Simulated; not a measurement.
# RbCu: from a guess to a relaxed structure, part 2 of 4

Aim: relax a trial structure of RbCu and see where it ends.

DFT PBE, scalar-relativistic, plane waves, PAW. Earlier steps stand in the parts before.

## (3) Rough relaxation on the coarse mesh

File input.yaml:

```yaml
crystal:
  lattice:
    - [0.0, 2.71165399, 2.71165399]
    - [2.71165399, 0.0, 2.71165399]
    - [2.71165399, 2.71165399, 0.0]
  atoms:
    - { symbol: Rb, position: [0.5, 0.5, 0.5] }
    - { symbol: Cu, position: [0.0, 0.0, 0.0] }
basis:
  ecutwfc: 420
kpoints:
  mp_grid: { grid: [6, 6, 6] }
hamiltonian:
  xc: pbe
scf:
  occupations: { method: gaussian, width: 0.1 }
  lower_state_search: "off"
output:
  forces: true
  stress: true
  eigenvalues: true
relax:
  adjacent_minimum: "off"
  f_tol: 0.04
  max_steps: 70
  cell: { stress_tol: 0.4 }
```

Command:

```bash
$ dft run input.yaml --threads 1 --pin off --max-ram 2560MiB --backend cpu --events-out ev --progress --plain --runs-dir out
```

The log of the run:

```text
Warning: RAYON_NUM_THREADS=1 ignored (pool sized by the plan → 1); use --threads N
Engine: dft, aarch64-unknown-linux-gnu
Pseudopotentials: kind: paw
Pseudopotential: Rb, paw, valence charge 9, recommended cutoff 420 eV (normal), Rb.paw
Pseudopotential: Cu, paw, valence charge 19, recommended cutoff 420 eV (normal), Cu.paw
Functional definition: PBE
  parameter kappa = 0.804
  parameter beta = 0.06672455060314922
  exchange = pbe_x(kappa = kappa, mu = beta*pi^2/3)
  correlation = pbe_c(beta = beta)
Crystal: 2 atoms, lattice volume = 39.878 Å³
Basis set: ecut = 420 eV, 749 PW (Γ), exchange–correlation on 54×54×54 points (8 copies of the dense FFT grid, shifted against one another)
Bands: 18, of which v1, the nominal top of the filled ones, is band 14 counted from 1 (13 counted from 0)
Symmetry: 48 space group operations
Space group: Fm-3m (ITA 225), of the structure as read, at distance tolerance 3.4e-5 Å
k-points: 16 of 216
Non-local potential: Rb, projectors of the file, l = 0: 3, l = 1: 2, l = 2: 2
Non-local potential: Cu, projectors of the file, l = 0: 3, l = 1: 2, l = 2: 3, l = 3: 1
PAW form: soft (Blöchl's): semilocal exchange-correlation on the pseudo side does not see the compensation charge
PAW one-centre angular grid: Rb, 110 points (default); XC on 64 Gauss nodes
PAW one-centre angular grid: Cu, 590 points (default); XC on 64 Gauss nodes
Initial density: superposition of atomic densities (neutral atoms: chi_scale 0, normalization atom), corrected by the library's trained network
Initial wavefunctions: pseudopotential atomic-orbital guess
Functional: x = pbe(κ = 0.804, μ = 0.2195149727645171), c = pbe(β = 0.06672455060314922)
SCF iter   1: F=—  HF=-9889.122634 eV  |F-HF|=—  |Δ(HF+E_count)|=         —  Δρ=3.60e-3  dr2=4.90e-3  ethr=1.77e-3  ⟨swp⟩=5.9  Hψ=1537  notcnv=0
preconditioner: auto → none  [insulator: Δε(μ)=1.171 eV  Ē_g=9.695 eV  σ=0.100 eV  W_gap=1.00  n_scr=14 (ndim 8)  ℏωp=24.9 eV  f_vac=0.000  D(μ)=0.00/eV (n_scr^D=0)  ε∞_Penn≈7.6]
SCF iter   2: F=—  HF=-9889.122105 eV  |F-HF|=—  |Δ(HF+E_count)|=   5.29e-4  Δρ=8.86e-4  dr2=3.83e-4  ethr=1.75e-5  ⟨swp⟩=2.1  Hψ=521  notcnv=0
SCF iter   3: F=—  HF=-9889.122101 eV  |F-HF|=—  |Δ(HF+E_count)|=   4.18e-6  Δρ=4.52e-4  dr2=6.70e-5  ethr=1.37e-6  ⟨swp⟩=2.4  Hψ=491  notcnv=0
SCF iter   4: F=—  HF=-9889.122104 eV  |F-HF|=—  |Δ(HF+E_count)|=   2.91e-6  Δρ=2.03e-4  dr2=1.00e-5  ethr=2.39e-7  ⟨swp⟩=2.0  Hψ=383  notcnv=0
SCF iter   5: F=—  HF=-9889.122105 eV  |F-HF|=—  |Δ(HF+E_count)|=   1.74e-6  Δρ=1.58e-4  dr2=8.13e-6  ethr=3.57e-8  ⟨swp⟩=2.0  Hψ=384  notcnv=0
SCF iter   6: F=—  HF=-9889.122104 eV  |F-HF|=—  |Δ(HF+E_count)|=   9.75e-7  Δρ=9.77e-5  dr2=3.04e-6  ethr=2.90e-8  ⟨swp⟩=1.0  Hψ=288  notcnv=0
SCF iter   7: F=—  HF=-9889.122104 eV  |F-HF|=—  |Δ(HF+E_count)|=   5.08e-7  Δρ=2.88e-5  dr2=2.63e-7  ethr=1.09e-8  ⟨swp⟩=2.0  Hψ=329  notcnv=0
SCF iter   8: F=-9889.122104 eV  HF=-9889.122104 eV  |F-HF|=2.88e-9  |Δ(HF+E_count)|=   4.56e-8  Δρ=3.17e-6  dr2=3.00e-9  ethr=3.57e-10  ⟨swp⟩=4.9  Hψ=1046  notcnv=0
SCF 1 converged in 8 iterations: F = -9889.122104 eV  dr2 = 3.00e-9
relax step   1: F+E_penalty+E_count = -9889.12210391 eV  Δ(F+E_penalty+E_count) = +0.000e0 eV  max|allowed force component| = 7.067e-30 eV/Å  Δτ_max = 0.0000 Å  P = +28.871 GPa  Ω = 39.878 Å³  (8 SCF iters, dr2 threshold 1.00e-7 eV, accepted)
Crystal: 2 atoms, lattice volume = 45.999 Å³
Basis set: ecut = 420 eV, 893 PW (Γ), exchange–correlation on 54×54×54 points (8 copies of the dense FFT grid, shifted against one another)
Initial density: handed on by an earlier stage of this run
Initial wavefunctions: those handed on with the density
iter 1 solved again at ethr=1.00e-3 eV; its pass at ethr=3.10e-3 eV (dr2=2.81e-1 eV) is discarded
SCF iter   1: F=—  HF=-9890.057572 eV  |F-HF|=—  |Δ(HF+E_count)|=         —  Δρ=2.66e-2  dr2=2.81e-1  ethr=1.00e-3  ⟨swp⟩=1.0  Hψ=1950  notcnv=0
preconditioner: auto → none  [insulator: Δε(μ)=0.613 eV  Ē_g=9.542 eV  σ=0.100 eV  W_gap=1.00  n_scr=14 (ndim 8)  ℏωp=23.2 eV  f_vac=0.002  D(μ)=0.00/eV (n_scr^D=0)  ε∞_Penn≈6.9]
SCF iter   2: F=—  HF=-9890.140368 eV  |F-HF|=—  |Δ(HF+E_count)|=   8.28e-2  Δρ=5.00e-2  dr2=7.18e-1  ethr=1.00e-3  ⟨swp⟩=3.0  Hψ=622  notcnv=0  recentre
SCF iter   3: F=—  HF=-9890.002196 eV  |F-HF|=—  |Δ(HF+E_count)|=   1.38e-1  Δρ=5.69e-3  dr2=1.64e-2  ethr=1.00e-3  ⟨swp⟩=2.4  Hψ=581  notcnv=0
SCF iter   4: F=—  HF=-9889.999227 eV  |F-HF|=—  |Δ(HF+E_count)|=   2.97e-3  Δρ=3.13e-3  dr2=3.08e-3  ethr=5.85e-5  ⟨swp⟩=2.0  Hψ=465  notcnv=0
SCF iter   5: F=—  HF=-9889.998914 eV  |F-HF|=—  |Δ(HF+E_count)|=   3.13e-4  Δρ=1.13e-3  dr2=3.61e-4  ethr=1.10e-5  ⟨swp⟩=1.4  Hψ=303  notcnv=0
SCF iter   6: F=—  HF=-9889.998884 eV  |F-HF|=—  |Δ(HF+E_count)|=   3.00e-5  Δρ=2.27e-4  dr2=1.69e-5  ethr=1.29e-6  ⟨swp⟩=2.1  Hψ=372  notcnv=0
SCF iter   7: F=—  HF=-9889.998885 eV  |F-HF|=—  |Δ(HF+E_count)|=   1.44e-6  Δρ=5.30e-5  dr2=9.11e-7  ethr=6.05e-8  ⟨swp⟩=2.0  Hψ=333  notcnv=0
SCF iter   8: F=-9889.998885 eV  HF=-9889.998885 eV  |F-HF|=2.83e-9  |Δ(HF+E_count)|=   1.34e-7  Δρ=3.58e-6  dr2=4.54e-9  ethr=7.14e-10  ⟨swp⟩=6.0  Hψ=1358  notcnv=0
SCF 2 converged in 8 iterations: F = -9889.998885 eV  dr2 = 4.54e-9
relax step   2: F+E_penalty+E_count = -9889.99888493 eV  Δ(F+E_penalty+E_count) = -8.768e-1 eV  max|allowed force component| = 2.064e-29 eV/Å  Δτ_max = 0.0000 Å  P = +17.984 GPa  Ω = 45.999 Å³  energy of the carried Pulay correction = -9.771e-4 eV  (8 SCF iters, dr2 threshold 2.00e-7 eV, accepted)
Crystal: 2 atoms, lattice volume = 52.716 Å³
Basis set: ecut = 420 eV, 965 PW (Γ), exchange–correlation on 54×54×54 points (8 copies of the dense FFT grid, shifted against one another)
iter 1 solved again at ethr=9.54e-4 eV; its pass at ethr=3.10e-3 eV (dr2=2.67e-1 eV) is discarded
SCF iter   1: F=—  HF=-9890.637854 eV  |F-HF|=—  |Δ(HF+E_count)|=         —  Δρ=2.39e-2  dr2=2.66e-1  ethr=9.54e-4  ⟨swp⟩=1.0  Hψ=1989  notcnv=0
preconditioner: auto → Kerker (q_TF=auto, 2.455 Å⁻¹)  [metal: Δε(μ)=0.075 eV  Ē_g=9.150 eV  σ=0.100 eV  W_gap=0.40  n_scr=14 (ndim 8)  ℏωp=21.7 eV  f_vac=0.019  D(μ)=0.36/eV (n_scr^D=0)]
SCF iter   2: F=—  HF=-9890.610202 eV  |F-HF|=—  |Δ(HF+E_count)|=   2.77e-2  Δρ=1.63e-2  dr2=5.08e-2  ethr=9.48e-4  ⟨swp⟩=2.2  Hψ=463  notcnv=0
SCF iter   3: F=—  HF=-9890.587622 eV  |F-HF|=—  |Δ(HF+E_count)|=   2.26e-2  Δρ=5.19e-3  dr2=1.94e-2  ethr=1.81e-4  ⟨swp⟩=2.0  Hψ=686  notcnv=0
SCF iter   4: F=—  HF=-9890.582850 eV  |F-HF|=—  |Δ(HF+E_count)|=   4.77e-3  Δρ=1.94e-3  dr2=7.15e-4  ethr=6.93e-5  ⟨swp⟩=2.0  Hψ=373  notcnv=0
SCF iter   5: F=—  HF=-9890.583449 eV  |F-HF|=—  |Δ(HF+E_count)|=   6.00e-4  Δρ=7.22e-4  dr2=4.03e-4  ethr=2.55e-6  ⟨swp⟩=2.0  Hψ=521  notcnv=0
SCF iter   6: F=—  HF=-9890.583393 eV  |F-HF|=—  |Δ(HF+E_count)|=   5.62e-5  Δρ=3.23e-4  dr2=7.07e-5  ethr=1.44e-6  ⟨swp⟩=2.0  Hψ=348  notcnv=0
SCF iter   7: F=—  HF=-9890.583366 eV  |F-HF|=—  |Δ(HF+E_count)|=   2.73e-5  Δρ=4.29e-5  dr2=1.62e-6  ethr=2.52e-7  ⟨swp⟩=2.0  Hψ=358  notcnv=0
SCF iter   8: F=-9890.583366 eV  HF=-9890.583366 eV  |F-HF|=3.42e-8  |Δ(HF+E_count)|=   5.88e-7  Δρ=6.88e-6  dr2=2.53e-8  ethr=7.14e-10  ⟨swp⟩=4.9  Hψ=1547  notcnv=0
SCF 3 converged in 8 iterations: F = -9890.583366 eV  dr2 = 2.53e-8
relax step   3: F+E_penalty+E_count = -9890.58336642 eV  Δ(F+E_penalty+E_count) = -5.845e-1 eV  max|allowed force component| = 5.693e-29 eV/Å  Δτ_max = 0.0000 Å  P = +10.531 GPa  Ω = 52.716 Å³  energy of the carried Pulay correction = -1.902e-3 eV  (8 SCF iters, dr2 threshold 2.00e-7 eV, accepted)
[... from here on, the SCF cycles and remarks between the steps are left out ...]
relax step   4: F+E_penalty+E_count = -9890.91668444 eV  Δ(F+E_penalty+E_count) = -3.333e-1 eV  max|allowed force component| = 3.543e-29 eV/Å  Δτ_max = 0.0000 Å  P = +3.990 GPa  Ω = 60.058 Å³  energy of the carried Pulay correction = -2.774e-3 eV  (7 SCF iters, dr2 threshold 2.00e-7 eV, accepted)
relax step   5: F+E_penalty+E_count = -9890.96488893 eV  Δ(F+E_penalty+E_count) = -4.820e-2 eV  max|allowed force component| = 2.932e-29 eV/Å  Δτ_max = 0.0000 Å  P = -1.248 GPa  Ω = 65.619 Å³  energy of the carried Pulay correction = -3.356e-3 eV  (7 SCF iters, dr2 threshold 2.00e-7 eV, accepted)
relax step   6: F+E_penalty+E_count = -9890.96994800 eV  Δ(F+E_penalty+E_count) = -5.059e-3 eV  max|allowed force component| = 4.265e-30 eV/Å  Δτ_max = 0.0000 Å  P = +0.129 GPa  Ω = 64.202 Å³  energy of the carried Pulay correction = -3.213e-3 eV  (6 SCF iters, dr2 threshold 2.00e-7 eV, accepted)
relax step   7: F+E_penalty+E_count = -9891.14806811 eV  Δ(F+E_penalty+E_count) = -1.781e-1 eV  max|allowed force component| = 1.694e-29 eV/Å  Δτ_max = 0.0000 Å  P = +4.897 GPa  Ω = 64.202 Å³  stress off target by 4.90e0 GPa  SCF on the basis re-selected at this cell (its energy is not comparable with the rows above)  (8 SCF iters)
relax step   8: F+E_penalty+E_count = -9891.26949427 eV  Δ(F+E_penalty+E_count) = -1.214e-1 eV  max|allowed force component| = 3.563e-29 eV/Å  Δτ_max = 0.0000 Å  P = +3.380 GPa  Ω = 68.977 Å³  energy of the carried Pulay correction = -7.332e-4 eV  (7 SCF iters, dr2 threshold 2.00e-7 eV, accepted)
relax step   9: F+E_penalty+E_count = -9891.39463864 eV  Δ(F+E_penalty+E_count) = -1.251e-1 eV  max|allowed force component| = 2.393e-29 eV/Å  Δτ_max = 0.0000 Å  P = +1.435 GPa  Ω = 77.663 Å³  energy of the carried Pulay correction = -2.632e-3 eV  (8 SCF iters, dr2 threshold 2.00e-7 eV, accepted)
relax step  10: F+E_penalty+E_count = -9891.42950698 eV  Δ(F+E_penalty+E_count) = -3.487e-2 eV  max|allowed force component| = 6.426e-30 eV/Å  Δτ_max = 0.0000 Å  P = +0.054 GPa  Ω = 85.592 Å³  energy of the carried Pulay correction = -4.085e-3 eV  (7 SCF iters, dr2 threshold 2.00e-7 eV, accepted)
relax step  11: F+E_penalty+E_count = -9891.44347274 eV  Δ(F+E_penalty+E_count) = -1.397e-2 eV  max|allowed force component| = 2.843e-30 eV/Å  Δτ_max = 0.0000 Å  P = +0.462 GPa  Ω = 85.592 Å³  stress off target by 4.62e-1 GPa  SCF on the basis re-selected at this cell (its energy is not comparable with the rows above)  (10 SCF iters)
relax step  12: F+E_penalty+E_count = -9891.44912544 eV  Δ(F+E_penalty+E_count) = -5.653e-3 eV  max|allowed force component| = 8.119e-30 eV/Å  Δτ_max = 0.0000 Å  P = +0.189 GPa  Ω = 88.555 Å³  energy of the carried Pulay correction = -2.949e-4 eV  (7 SCF iters, dr2 threshold 2.00e-7 eV, accepted)
iter 1 solved again at ethr=1.66e-7 eV; its pass at ethr=3.10e-3 eV (dr2=4.64e-5 eV) is discarded
SCF iter   1: F=—  HF=-9891.443330 eV  |F-HF|=—  |Δ(HF+E_count)|=         —  Δρ=3.28e-4  dr2=1.26e-5  ethr=1.66e-7  ⟨swp⟩=3.6  Hψ=2374  notcnv=0
preconditioner: auto → none  [insulator: Δε(μ)=1.261 eV  Ē_g=7.929 eV  σ=0.100 eV  W_gap=1.00  n_scr=14 (ndim 8)  ℏωp=16.7 eV  f_vac=0.181  D(μ)=0.00/eV (n_scr^D=0)  ε∞_Penn≈5.5]
SCF iter   2: F=—  HF=-9891.447891 eV  |F-HF|=—  |Δ(HF+E_count)|=   4.56e-3  Δρ=2.67e-4  dr2=3.06e-5  ethr=4.51e-8  ⟨swp⟩=2.3  Hψ=437  notcnv=0
SCF iter   3: F=—  HF=-9891.448412 eV  |F-HF|=—  |Δ(HF+E_count)|=   5.21e-4  Δρ=1.32e-4  dr2=9.07e-7  ethr=4.51e-8  ⟨swp⟩=2.0  Hψ=384  notcnv=0
SCF iter   4: F=—  HF=-9891.448992 eV  |F-HF|=—  |Δ(HF+E_count)|=   5.80e-4  Δρ=8.07e-5  dr2=6.57e-7  ethr=3.24e-9  ⟨swp⟩=2.1  Hψ=446  notcnv=0
SCF iter   5: F=—  HF=-9891.449308 eV  |F-HF|=—  |Δ(HF+E_count)|=   3.16e-4  Δρ=2.46e-5  dr2=4.95e-8  ethr=2.35e-9  ⟨swp⟩=2.0  Hψ=432  notcnv=0
SCF iter   6: F=—  HF=-9891.449334 eV  |F-HF|=—  |Δ(HF+E_count)|=   2.66e-5  Δρ=7.21e-6  dr2=7.93e-9  ethr=1.77e-10  ⟨swp⟩=2.1  Hψ=437  notcnv=0
SCF iter   7: F=—  HF=-9891.449336 eV  |F-HF|=—  |Δ(HF+E_count)|=   2.11e-6  Δρ=1.70e-6  dr2=2.34e-9  ethr=2.83e-11  ⟨swp⟩=2.0  Hψ=384  notcnv=0
SCF iter   8: F=-9891.449336 eV  HF=-9891.449336 eV  |F-HF|=1.38e-10  |Δ(HF+E_count)|=   4.47e-8  Δρ=3.12e-7  dr2=1.26e-10  ethr=4.57e-12  ⟨swp⟩=4.1  Hψ=884  notcnv=0
SCF 13 converged in 8 iterations: F = -9891.449336 eV  dr2 = 1.26e-10
relax step  13: F+E_penalty+E_count = -9891.44933637 eV  Δ(F+E_penalty+E_count) = -2.109e-4 eV  max|allowed force component| = 2.892e-30 eV/Å  Δτ_max = 0.0000 Å  P = +0.180 GPa  Ω = 88.555 Å³  stress off target by 1.80e-1 GPa  SCF on the basis re-selected at this cell (its energy is not comparable with the rows above)  (8 SCF iters)
basis re-selected at this cell: Δ(F+E_penalty+E_count) = -2.109e-4 eV, ΔP = -0.009 GPa vs the last step (what re-selecting the basis moved, of the pressure what is left beyond the Pulay correction that the steps carried, after the strain that the cell walked since its last selection, with what the two solves' SCF thresholds leave and, on support functions, any second-order correction that the steps lacked; it is no measure of the basis error at this ecutwfc). This SCF's stress stands 1.80e-1 GPa from its target on what of the cell is left free (relax.cell.stress_tol is 4.00e-1 GPa) and its largest allowed force component is 2.89e-30 eV/Å (relax.f_tol is 4.00e-2 eV/Å): within both
SCF converged after 8 iterations
Free energy (F): -9891.449336 eV
Harris-Foulkes:  -9891.449336 eV  (|F-HF|=1.38e-10)
Internal energy: -9891.449336 eV  (E = F + TS)
E sigma→0 (E₀):  -9891.449336 eV
Fermi energy:    3.203789 eV
--- Per-component energies (eV) ---
  E_band       = -674.673443
  E_kinetic    = 493.775140
  E_local      = -7031.166636  (includes V_loc(G=0)·N_el)
  E_nonlocal   = 571.888739
  E_hartree    = 3022.150038
  E_xc         = -216.971925
  E_vxc        = -248.006753  (∫ρ·V_xc dr)
  E_paw        = -4289.770329  (= ΣΔE_a)
  E_vpaw       = -505.463172  (= ΣTr[D̂ρ^β])
  E_aug_tail   = 0.000283  (compensation charges beyond the density's cutoff)
  E_ewald      = -2441.354646
  E_smearing   = -0.000000  (= −TS)
  E_closure    = 0.000000  (closes the sum)
  Σ components = -9891.449336   (vs F -9891.449336, Δ=0.00e0)
--- Forces (eV/Å), atoms counted from 1 ---
  atom   1  Rb     0.00000000    -0.00000000     0.00000000
  atom   2  Cu    -0.00000000     0.00000000     0.00000000
  max |Σ_I F_I| component: 5.78e-30 eV/Å
--- Stress (GPa, compression-positive) ---
        0.180241       0.000000       0.000000
        0.000000       0.180241       0.000000
        0.000000       0.000000       0.180241
  P = ⅓ Tr σ = 0.1802 GPa (1.802 kbar)
--- Band table (eV; the first three rows and the last of 16) ---
  k-point 0: bands = ["-107.4660", "-64.8719", "-64.8719", "-64.8719", "-24.0346", "-8.0987", "-8.0987", "-8.0987", "0.6452", "2.1922", "2.1922", "2.2034", "2.2034", "2.2034", "8.3415", "8.3415", "8.3415", "8.7355"]
  k-point 1: bands = ["-107.4660", "-64.8719", "-64.8719", "-64.8719", "-24.0333", "-8.1319", "-8.1029", "-8.1029", "0.9337", "2.2056", "2.2082", "2.2082", "2.2201", "2.2201", "6.7304", "7.6248", "7.6248", "8.7741"]
  k-point 2: bands = ["-107.4660", "-64.8719", "-64.8719", "-64.8719", "-24.0309", "-8.1966", "-8.1114", "-8.1114", "1.6966", "2.2340", "2.2342", "2.2342", "2.2620", "2.2620", "4.9204", "6.8360", "6.8360", "8.8481"]
  k-point 15: bands = ["-107.4660", "-64.8719", "-64.8719", "-64.8719", "-24.0282", "-8.1927", "-8.1590", "-8.1459", "2.1736", "2.1743", "2.2501", "2.2581", "2.2961", "2.4155", "5.1827", "5.7918", "6.1298", "8.5928"]
--- Relaxed structure (10 steps of the walk, 10 accepted, 3 SCFs on fresh bases) ---
  F+E_penalty+E_count = -9891.44933637 eV   max|allowed force component| = 2.892e-30 eV/Å   (the final SCF, on the basis selected at the relaxed cell)
  cell:  # Å, volume = 88.5546 Å³
    - [-1.6928179267857318e-33, 3.5377486150955906, 3.5377486150955906]
    - [3.5377486150955906, -5.36855173038667e-34, 3.5377486150955906]
    - [3.5377486150955906, 3.5377486150955906, -1.082418240542752e-33]
  atoms:
    - { symbol: Rb, position: [0.5, 0.5, 0.5] }
    - { symbol: Cu, position: [-3.69917591365469e-36, 1.1097527741583789e-35, 1.257719810748788e-35] }
```

Wall time 20 s (1 thread of Arm Neoverse V1, shared host); peak memory 0.34 GiB.

Relaxation path:

```
step  E - E(step 1) (eV/cell)  largest force component (eV/Å)  pressure (GPa)  volume (Å³)
   1                   0.0000                          0.0000           28.87        39.88
   2                  -0.8768                          0.0000           17.98        46.00
   3                  -1.4613                          0.0000           10.53        52.72
   4                  -1.7946                          0.0000            3.99        60.06
   5                  -1.8428                          0.0000           -1.25        65.62
   6                  -1.8478                          0.0000            0.13        64.20
   7                  -2.0260                          0.0000            4.90        64.20
   8                  -2.1474                          0.0000            3.38        68.98
   9                  -2.2725                          0.0000            1.43        77.66
  10                  -2.3074                          0.0000            0.05        85.59
  11                  -2.3214                          0.0000            0.46        85.59
  12                  -2.3270                          0.0000            0.19        88.55
  13                  -2.3272                          0.0000            0.18        88.55
```

Step 1 is the start. Steps 7, 11, 13 each repeat the geometry before them on a plane-wave basis chosen anew, so the energy can jump there without any move.

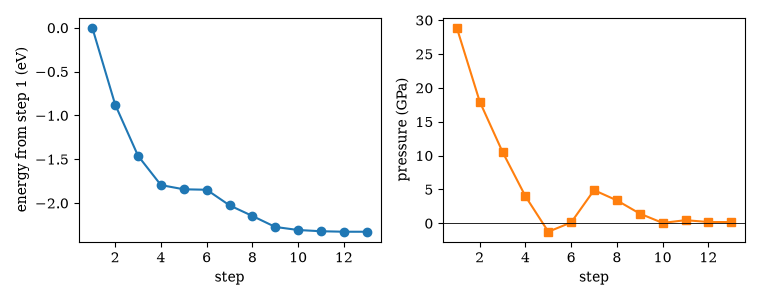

Energy and pressure along the relaxation.

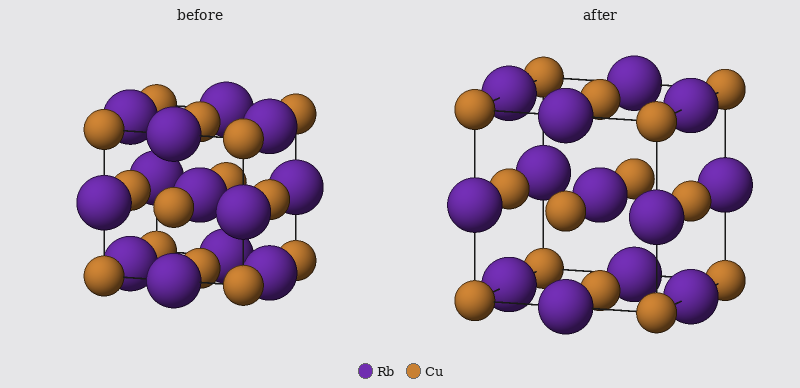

Before and after, at one scale.

Lengths and angles in the start's conventional setting:

|  | before | after | change |
| --- | --- | --- | --- |
| a (Å) | 5.423 | 7.075 | +30.5 % |
| b (Å) | 5.423 | 7.075 | +30.5 % |
| c (Å) | 5.423 | 7.075 | +30.5 % |
| volume (Å³/atom) | 19.94 | 44.28 | +122.1 % |
| shortest distance (Å) | 2.712 | 3.538 | +30.5 % |
| space group (0.01 Å) | Fm-3m | Fm-3m | same |

The run keeps the 48 symmetry operations of the start, so it could not have lowered the symmetry.

(Part 2 of 4 ends here.)
